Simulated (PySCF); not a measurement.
# C3H8BFO: core binding energies at several levels of theory, part 2 of 4

PySCF 2.14.0. Atoms count from 0. The steps go on from the part before.

### Step 5. Core holes by ΔSCF: PBE0, X2C

The job: settings as JSON, then the geometry in Å.

```
{"job": {"kind": "xps", "xc": "PBE0"}, "charge": 0, "multiplicity": 1}
B      2.123182    -0.800699     0.392810
O      1.183197    -0.497675    -0.521984
C      0.470816     0.701826    -0.508690
F      0.882674     1.430490    -1.582274
C     -1.010665     0.435244    -0.619186
C     -1.574072    -0.341792     0.557333
H      2.677251    -1.866065     0.276109
H      2.366647    -0.020427     1.289188
H      0.727370     1.272863     0.404092
H     -1.507801     1.412926    -0.719604
H     -1.170695    -0.106467    -1.565429
H     -1.426796     0.196434     1.507479
H     -1.094434    -1.327682     0.649505
H     -2.653956    -0.508166     0.436154
```

Method: delta-SCF UKS PBE0, pcX-2 on the ionised atom, pcseg-1 elsewhere, spin-free X2C.

The program printed:

```text
ground state, core basis on atom 0 (B), 155 functions
  cycle   1  E = -318.77420545  |g| = 6.63e-01
  cycle   2  E = -318.68843669  |g| = 9.68e-01
  cycle   3  E = -318.85640408  |g| = 9.17e-02
  cycle   4  E = -318.85779029  |g| = 4.17e-02
  cycle   5  E = -318.85811792  |g| = 8.81e-03
  cycle   6  E = -318.85813190  |g| = 3.07e-03
  cycle   7  E = -318.85813319  |g| = 2.90e-04
  E(ground) = -318.85800791 Eh
hole in B 1s of atom 0
  cycle   1  E = -311.23112940  |g| = 1.16e+00
  cycle   2  E = -309.61643131  |g| = 1.68e+00
  cycle   3  E = -311.46533972  |g| = 5.22e-01
  cycle   4  E = -311.60517272  |g| = 1.93e-01
  cycle   5  E = -311.62033995  |g| = 1.35e-01
  cycle   6  E = -311.62636322  |g| = 4.84e-02
  cycle   7  E = -311.62748741  |g| = 1.31e-02
  cycle   8  E = -311.62760069  |g| = 7.16e-03
  cycle   9  E = -311.62765248  |g| = 3.52e-03
  cycle  10  E = -311.62770301  |g| = 1.63e-03
  cycle  11  E = -311.62771375  |g| = 7.73e-04
  cycle  12  E = -311.62771466  |g| = 2.34e-04
  E(ion) = -311.62761791 Eh   <S^2> = 0.7922   hole on atom = 1.000   binding energy = 196.749 eV
ground state, core basis on atom 1 (O), 155 functions
  cycle   1  E = -318.89105406  |g| = 9.19e-02
  cycle   2  E = -318.89086607  |g| = 4.43e-02
  cycle   3  E = -318.89084774  |g| = 4.61e-02
  cycle   4  E = -318.89120579  |g| = 2.28e-03
  cycle   5  E = -318.89120792  |g| = 4.32e-04
  E(ground) = -318.89093305 Eh
hole in O 1s of atom 1
  cycle   1  E = -298.27585175  |g| = 2.24e+00
  cycle   2  E = -297.99143495  |g| = 2.10e+00
  cycle   3  E = -299.05758145  |g| = 3.55e-01
  cycle   4  E = -299.08137477  |g| = 2.12e-01
  cycle   5  E = -299.09567452  |g| = 3.24e-02
  cycle   6  E = -299.09599254  |g| = 7.35e-03
  cycle   7  E = -299.09601818  |g| = 2.14e-03
  cycle   8  E = -299.09602048  |g| = 5.95e-04
  cycle   9  E = -299.09602094  |g| = 1.75e-04
  E(ion) = -299.09576495 Eh   <S^2> = 0.7582   hole on atom = 1.000   binding energy = 538.654 eV
ground state, core basis on atom 2 (C), 155 functions
  cycle   1  E = -318.86862388  |g| = 8.78e-02
  cycle   2  E = -318.86749936  |g| = 1.04e-01
  cycle   3  E = -318.86933115  |g| = 2.01e-02
  cycle   4  E = -318.86939713  |g| = 6.91e-03
  cycle   5  E = -318.86940664  |g| = 7.46e-04
  cycle   6  E = -318.86940683  |g| = 1.70e-04
  E(ground) = -318.86936890 Eh
hole in C 1s of atom 2
  cycle   1  E = -307.51059322  |g| = 1.51e+00
  cycle   2  E = -306.47324531  |g| = 2.13e+00
  cycle   3  E = -308.00393422  |g| = 3.61e-01
  cycle   4  E = -308.04547352  |g| = 1.70e-01
  cycle   5  E = -308.05389717  |g| = 5.58e-02
  cycle   6  E = -308.05500698  |g| = 1.31e-02
  cycle   7  E = -308.05507924  |g| = 4.83e-03
  cycle   8  E = -308.05509136  |g| = 1.83e-03
  cycle   9  E = -308.05509592  |g| = 8.22e-04
  cycle  10  E = -308.05509690  |g| = 2.94e-04
  E(ion) = -308.05505031 Eh   <S^2> = 0.7663   hole on atom = 1.000   binding energy = 294.273 eV
ground state, core basis on atom 3 (F), 155 functions
  cycle   1  E = -318.91272622  |g| = 1.11e-01
  cycle   2  E = -318.91252735  |g| = 5.17e-02
  cycle   3  E = -318.91258444  |g| = 4.83e-02
  cycle   4  E = -318.91292204  |g| = 2.94e-03
  cycle   5  E = -318.91292318  |g| = 7.35e-04
  cycle   6  E = -318.91292443  |g| = 1.28e-04
  E(ground) = -318.91296221 Eh
hole in F 1s of atom 3
  cycle   1  E = -292.58659605  |g| = 2.60e+00
  cycle   2  E = -292.64291334  |g| = 2.04e+00
  cycle   3  E = -293.45493843  |g| = 3.25e-01
  cycle   4  E = -293.46775128  |g| = 2.30e-01
  cycle   5  E = -293.48805574  |g| = 3.10e-02
  cycle   6  E = -293.48834604  |g| = 1.27e-02
  cycle   7  E = -293.48841863  |g| = 1.41e-03
  cycle   8  E = -293.48841910  |g| = 4.19e-04
  E(ion) = -293.48843047 Eh   <S^2> = 0.7554   hole on atom = 1.000   binding energy = 691.837 eV
ground state, core basis on atom 4 (C), 155 functions
  cycle   1  E = -318.86283130  |g| = 8.37e-02
  cycle   2  E = -318.86219011  |g| = 8.82e-02
  cycle   3  E = -318.86338458  |g| = 1.78e-02
  cycle   4  E = -318.86343301  |g| = 4.50e-03
  cycle   5  E = -318.86343721  |g| = 5.71e-04
  cycle   6  E = -318.86343647  |g| = 1.28e-04
  E(ground) = -318.86342936 Eh
hole in C 1s of atom 4
  cycle   1  E = -307.62910474  |g| = 1.52e+00
  cycle   2  E = -307.25119323  |g| = 1.63e+00
  cycle   3  E = -308.14979115  |g| = 2.78e-01
  cycle   4  E = -308.17443879  |g| = 1.27e-01
  cycle   5  E = -308.17954065  |g| = 2.51e-02
  cycle   6  E = -308.17977668  |g| = 4.43e-03
  cycle   7  E = -308.17978877  |g| = 2.08e-03
  cycle   8  E = -308.17979249  |g| = 1.05e-03
  cycle   9  E = -308.17979302  |g| = 5.88e-04
  cycle  10  E = -308.17979344  |g| = 1.55e-04
  E(ion) = -308.17973141 Eh   <S^2> = 0.7628   hole on atom = 1.000   binding energy = 290.718 eV
ground state, core basis on atom 5 (C), 155 functions
  cycle   1  E = -318.86173385  |g| = 5.92e-02
  cycle   2  E = -318.86171522  |g| = 1.96e-02
  cycle   3  E = -318.86173077  |g| = 1.79e-02
  cycle   4  E = -318.86179816  |g| = 1.92e-03
  cycle   5  E = -318.86179831  |g| = 1.26e-04
  E(ground) = -318.86154287 Eh
hole in C 1s of atom 5
  cycle   1  E = -307.63585611  |g| = 1.51e+00
  cycle   2  E = -307.36433304  |g| = 1.53e+00
  cycle   3  E = -308.15834422  |g| = 2.40e-01
  cycle   4  E = -308.17937720  |g| = 7.20e-02
  cycle   5  E = -308.18098572  |g| = 2.23e-02
  cycle   6  E = -308.18115164  |g| = 5.74e-03
  cycle   7  E = -308.18116787  |g| = 2.33e-03
  cycle   8  E = -308.18117231  |g| = 1.12e-03
  cycle   9  E = -308.18117344  |g| = 6.82e-04
  cycle  10  E = -308.18117309  |g| = 1.02e-04
  E(ion) = -308.18093814 Eh   <S^2> = 0.7627   hole on atom = 1.000   binding energy = 290.634 eV
```

Wall time 96 s (1 thread of Arm Neoverse N1, shared host); peak memory 0.62 GiB.

Binding energies by hole, beside the orbital energy of the ground state; the difference holds orbital relaxation and, for a density functional, its self-interaction error:

| hole | stands for | environment | ΔSCF (eV) | −ε (eV) | ⟨S²⟩ |
| --- | --- | --- | --- | --- | --- |
| B1s on B0 | B0 | boron bonded to O, 2 H | 196.75 | 185.4 | 0.792 |
| O1s on O1 | O1 | oxygen bonded to C, B | 538.65 | 524.2 | 0.758 |
| C1s on C2 | C2 | sp3 CH bonded to F and O | 294.27 | 282.1 | 0.766 |
| F1s on F3 | F3 | fluorine on an sp3 carbon | 691.84 | 674.6 | 0.755 |
| C1s on C4 | C4 | sp3 CH2 | 290.72 | 278.7 | 0.763 |
| C1s on C5 | C5 | methyl carbon | 290.63 | 278.5 | 0.763 |

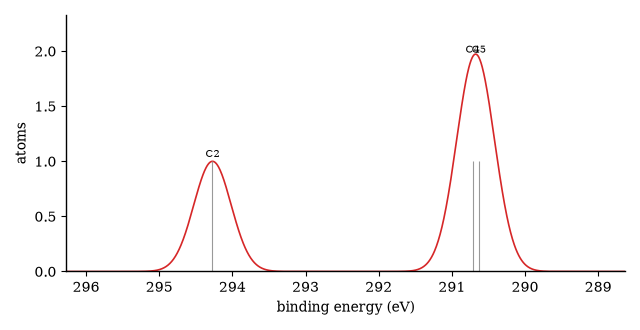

The C1s photoelectron lines, weighted by the number of atoms. Lines are broadened to a width of 0.60 eV (Gaussian).

### Step 6. Core holes by ΔSCF: PBE, X2C

Same as in step 5 but for these lines:

```diff
@@ -1,2 +1,2 @@
-{"job": {"kind": "xps", "xc": "PBE0"}, "charge": 0, "multiplicity": 1}
+{"job": {"kind": "xps", "xc": "PBE"}, "charge": 0, "multiplicity": 1}
 B      2.123182    -0.800699     0.392810
```

Level: delta-SCF UKS PBE, pcX-2 on the ionised atom, pcseg-1 elsewhere, spin-free X2C.

The program printed:

```text
ground state, core basis on atom 0 (B), 155 functions
  cycle   1  E = -318.72162470  |g| = 7.44e-01
  cycle   2  E = -318.40529207  |g| = 1.47e+00
  cycle   3  E = -318.82245336  |g| = 2.37e-01
  cycle   4  E = -318.83383656  |g| = 6.63e-02
  cycle   5  E = -318.83458246  |g| = 2.28e-02
  cycle   6  E = -318.83467337  |g| = 8.29e-03
  cycle   7  E = -318.83468711  |g| = 1.74e-03
  cycle   8  E = -318.83468709  |g| = 2.62e-04
  E(ground) = -318.83450785 Eh
hole in B 1s of atom 0
  cycle   1  E = -311.22100545  |g| = 1.17e+00
  cycle   2  E = -309.14479517  |g| = 2.01e+00
  cycle   3  E = -311.45008627  |g| = 5.63e-01
  cycle   4  E = -311.58088752  |g| = 3.17e-01
  cycle   5  E = -311.59685258  |g| = 2.60e-01
  cycle   6  E = -311.62220660  |g| = 6.93e-02
  cycle   7  E = -311.62443530  |g| = 1.08e-02
  cycle   8  E = -311.62448925  |g| = 7.09e-03
  cycle   9  E = -311.62451255  |g| = 2.56e-03
  cycle  10  E = -311.62451881  |g| = 1.39e-03
  cycle  11  E = -311.62452075  |g| = 6.46e-04
  cycle  12  E = -311.62452027  |g| = 1.55e-04
  E(ion) = -311.62436126 Eh   <S^2> = 0.7945   hole on atom = 1.000   binding energy = 196.198 eV
ground state, core basis on atom 1 (O), 155 functions
  cycle   1  E = -318.86626067  |g| = 1.16e-01
  cycle   2  E = -318.86533148  |g| = 8.16e-02
  cycle   3  E = -318.86501572  |g| = 9.27e-02
  cycle   4  E = -318.86650732  |g| = 6.09e-03
  cycle   5  E = -318.86651626  |g| = 1.10e-03
  cycle   6  E = -318.86651740  |g| = 4.04e-04
  E(ground) = -318.86616527 Eh
hole in O 1s of atom 1
  cycle   1  E = -298.25825587  |g| = 2.26e+00
  cycle   2  E = -297.30030331  |g| = 2.58e+00
  cycle   3  E = -298.96019711  |g| = 5.92e-01
  cycle   4  E = -298.99484299  |g| = 5.06e-01
  cycle   5  E = -299.07785299  |g| = 8.50e-02
  cycle   6  E = -299.08003207  |g| = 2.96e-02
  cycle   7  E = -299.08042946  |g| = 5.90e-03
  cycle   8  E = -299.08044448  |g| = 1.25e-03
  cycle   9  E = -299.08044441  |g| = 3.25e-04
  E(ion) = -299.08010925 Eh   <S^2> = 0.7567   hole on atom = 1.000   binding energy = 538.406 eV
ground state, core basis on atom 2 (C), 155 functions
  cycle   1  E = -318.84393499  |g| = 1.04e-01
  cycle   2  E = -318.84031466  |g| = 1.60e-01
  cycle   3  E = -318.84466935  |g| = 3.72e-02
  cycle   4  E = -318.84485910  |g| = 1.93e-02
  cycle   5  E = -318.84493448  |g| = 2.15e-03
  cycle   6  E = -318.84493405  |g| = 5.39e-04
  cycle   7  E = -318.84493492  |g| = 6.56e-05
  E(ground) = -318.84487149 Eh
hole in C 1s of atom 2
  cycle   1  E = -307.50397265  |g| = 1.52e+00
  cycle   2  E = -303.64040204  |g| = 3.16e+00
  cycle   3  E = -307.83815124  |g| = 6.76e-01
  cycle   4  E = -307.93239652  |g| = 5.81e-01
  cycle   5  E = -308.04338939  |g| = 1.39e-01
  cycle   6  E = -308.05045416  |g| = 4.32e-02
  cycle   7  E = -308.05118983  |g| = 2.00e-02
  cycle   8  E = -308.05132467  |g| = 5.96e-03
  cycle   9  E = -308.05133805  |g| = 1.69e-03
  cycle  10  E = -308.05133859  |g| = 4.20e-04
  E(ion) = -308.05126771 Eh   <S^2> = 0.7629   hole on atom = 1.000   binding energy = 293.709 eV
ground state, core basis on atom 3 (F), 155 functions
  cycle   1  E = -318.88843187  |g| = 1.39e-01
  cycle   2  E = -318.88762626  |g| = 8.52e-02
  cycle   3  E = -318.88744773  |g| = 9.23e-02
  cycle   4  E = -318.88869570  |g| = 8.33e-03
  cycle   5  E = -318.88870996  |g| = 1.42e-03
  cycle   6  E = -318.88870954  |g| = 4.20e-04
  E(ground) = -318.88874183 Eh
hole in F 1s of atom 3
  cycle   1  E = -292.56716361  |g| = 2.61e+00
  cycle   2  E = -291.72442105  |g| = 2.60e+00
  cycle   3  E = -293.25315072  |g| = 6.85e-01
  cycle   4  E = -293.38208784  |g| = 4.62e-01
  cycle   5  E = -293.46887829  |g| = 1.03e-01
  cycle   6  E = -293.47106276  |g| = 6.92e-02
  cycle   7  E = -293.47285225  |g| = 8.15e-03
  cycle   8  E = -293.47288271  |g| = 2.57e-03
  cycle   9  E = -293.47288578  |g| = 7.27e-04
  cycle  10  E = -293.47288680  |g| = 1.25e-04
  E(ion) = -293.47289884 Eh   <S^2> = 0.7544   hole on atom = 1.000   binding energy = 691.600 eV
ground state, core basis on atom 4 (C), 155 functions
  cycle   1  E = -318.83885601  |g| = 8.79e-02
  cycle   2  E = -318.83763186  |g| = 1.00e-01
  cycle   3  E = -318.83906905  |g| = 3.74e-02
  cycle   4  E = -318.83929017  |g| = 9.07e-03
  cycle   5  E = -318.83930510  |g| = 1.30e-03
  cycle   6  E = -318.83930602  |g| = 3.76e-04
  E(ground) = -318.83926778 Eh
hole in C 1s of atom 4
  cycle   1  E = -307.61694500  |g| = 1.53e+00
  cycle   2  E = -306.58089943  |g| = 2.10e+00
  cycle   3  E = -308.10707363  |g| = 4.00e-01
  cycle   4  E = -308.14087228  |g| = 2.96e-01
  cycle   5  E = -308.16854906  |g| = 5.47e-02
  cycle   6  E = -308.16969222  |g| = 8.38e-03
  cycle   7  E = -308.16972570  |g| = 3.10e-03
  cycle   8  E = -308.16972995  |g| = 1.00e-03
  cycle   9  E = -308.16973105  |g| = 4.12e-04
  E(ion) = -308.16962002 Eh   <S^2> = 0.7603   hole on atom = 1.000   binding energy = 290.336 eV
ground state, core basis on atom 5 (C), 155 functions
  cycle   1  E = -318.83820502  |g| = 7.33e-02
  cycle   2  E = -318.83809836  |g| = 2.93e-02
  cycle   3  E = -318.83802477  |g| = 3.52e-02
  cycle   4  E = -318.83827395  |g| = 4.19e-03
  cycle   5  E = -318.83827776  |g| = 5.35e-04
  cycle   6  E = -318.83827717  |g| = 3.25e-04
  E(ground) = -318.83791584 Eh
hole in C 1s of atom 5
  cycle   1  E = -307.62444969  |g| = 1.52e+00
  cycle   2  E = -306.80201215  |g| = 1.95e+00
  cycle   3  E = -308.12243619  |g| = 3.51e-01
  cycle   4  E = -308.15557040  |g| = 2.18e-01
  cycle   5  E = -308.17035784  |g| = 5.22e-02
  cycle   6  E = -308.17125500  |g| = 1.46e-02
  cycle   7  E = -308.17134823  |g| = 4.12e-03
  cycle   8  E = -308.17135469  |g| = 2.42e-03
  cycle   9  E = -308.17135712  |g| = 5.59e-04
  cycle  10  E = -308.17135694  |g| = 1.55e-04
  E(ion) = -308.17102338 Eh   <S^2> = 0.7603   hole on atom = 1.000   binding energy = 290.261 eV
```

It took 54 s on 1 thread of Arm Neoverse N1, shared host; peak memory 0.58 GiB.

Binding energies by hole, beside the orbital energy of the ground state; the difference holds orbital relaxation and, for a density functional, its self-interaction error:

| hole | stands for | environment | ΔSCF (eV) | −ε (eV) | ⟨S²⟩ |
| --- | --- | --- | --- | --- | --- |
| B1s on B0 | B0 | boron bonded to O, 2 H | 196.20 | 177.8 | 0.795 |
| O1s on O1 | O1 | oxygen bonded to C, B | 538.41 | 511.8 | 0.757 |
| C1s on C2 | C2 | sp3 CH bonded to F and O | 293.71 | 272.7 | 0.763 |
| F1s on F3 | F3 | fluorine on an sp3 carbon | 691.60 | 660.6 | 0.754 |
| C1s on C4 | C4 | sp3 CH2 | 290.34 | 269.5 | 0.760 |
| C1s on C5 | C5 | methyl carbon | 290.26 | 269.3 | 0.760 |

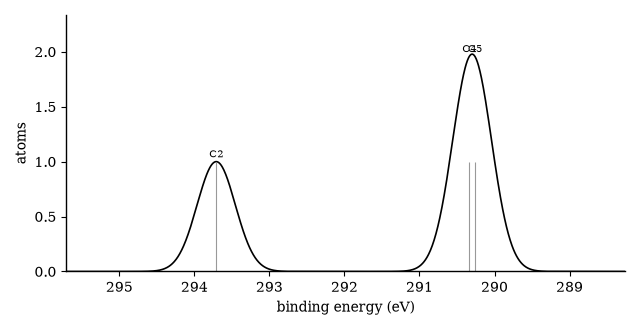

The C1s photoelectron lines, weighted by the number of atoms. Lines are broadened to a width of 0.60 eV (Gaussian).

[end of part 2 of 4]
